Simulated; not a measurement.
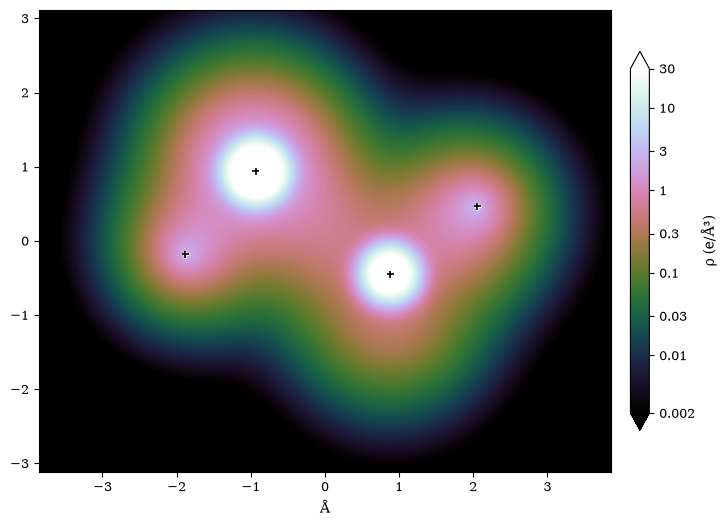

The electron density on a plane through atoms (crosses mark nuclei in the plane).

All numbers below come from RKS PBE0-D4/def2-TZVPP.

Candidates:
A. CH7NSSi
B. H4SeSi···H2S
C. CH5BCl2O

Which system is this?

Answer. Candidate B: H4SeSi···H2S on the plane of atoms H5, Si1 and Se7, which holds Si, H and Se. Si–Se (2.28 Å): ρ is about 0.72 e/Å³ halfway, with its minimum of 0.6 e/Å³ about 0.8 Å from Si. Se–H (1.47 Å): ρ at the midpoint is about 1.4 e/Å³.

Run times: 3 timed runs behind this (PBE0-D4/def2-TZVPP) took 3.6 to 10 s of wall time each, on 4 threads of various AMD EPYC and Intel Xeon processors. Shared hosts; development build.
